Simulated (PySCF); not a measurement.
```xyz
30

Al   -0.1068    0.6355    1.2831
C    -1.6017    1.9087    1.1551
C     0.9612    0.3799    2.9182
N     1.1033    0.8416   -0.2654
C     1.0144    2.0559   -1.0801
Al    0.4856   -0.8727   -1.0326
C    -0.6349   -0.5416   -2.6157
C     1.9591   -2.1790   -1.0000
N    -0.6447   -1.1256    0.5674
C    -2.0710   -1.4138    0.3943
H    -2.0845    1.9063    0.1626
H    -2.3908    1.6872    1.8942
H    -1.2741    2.9447    1.3484
H     1.7509   -0.3823    2.7923
H     0.3422    0.0575    3.7734
H     1.4658    1.3100    3.2326
H     2.0675    0.7311    0.0548
H     1.2883    2.9594   -0.5106
H    -0.0174    2.1926   -1.4325
H     1.6611    2.0062   -1.9720
H    -1.4123    0.2216   -2.4397
H    -0.0356   -0.1934   -3.4745
H    -1.1558   -1.4560   -2.9480
H     2.7355   -1.9503   -1.7504
H     1.6045   -3.2009   -1.2200
H     2.4654   -2.2218   -0.0193
H    -0.2320   -1.8559    1.1507
H    -2.2411   -2.3757   -0.1172
H    -2.5371   -0.6305   -0.2193
H    -2.6086   -1.4398    1.3567
```

Geometry: PBE0-D3(BJ)/def2-SVP.

Theory: PySCF 2.14.0, PBE0/pcSseg-1 Al:pcSseg-2, SCF density, gas phase, non-relativistic.

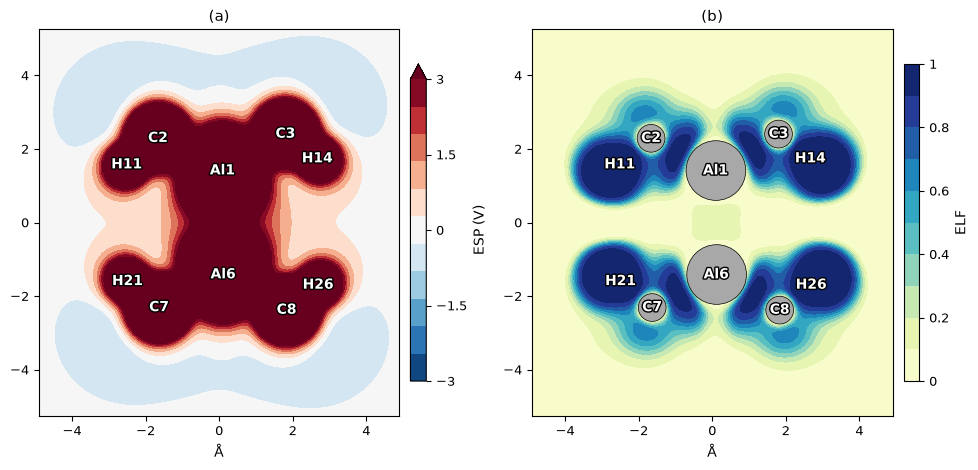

C$_{6}$H$_{20}$Al$_{2}$N$_{2}$. (a) molecular electrostatic potential; (b) electron localisation function on the plane of atoms Al1, C3 and H14. Grey discs cover the atomic cores in the ELF map.

**Describe what can be read from this map.**

Atoms in the plane: Al, C and H.
C–Al (1.97 Å): the ELF peaks at about 0.95 between the atoms; a shared but strongly polarised pair.
C–H (1.10 Å): the ELF climbs to about 1 towards the hydrogen, as it does in any bond to H (an ordinary covalent bond to hydrogen).
Outside the dense part of the molecule the potential is most negative (−0.7 V) near C2 and C7.

Time and hardware: the PBE0/pcSseg-1 Al:pcSseg-2 NMR shielding run behind this (30 atoms in its input) took 89 s of wall time on 2 threads of AMD EPYC 7R43, with a peak memory of 2.4 GiB. The host was shared with other jobs.
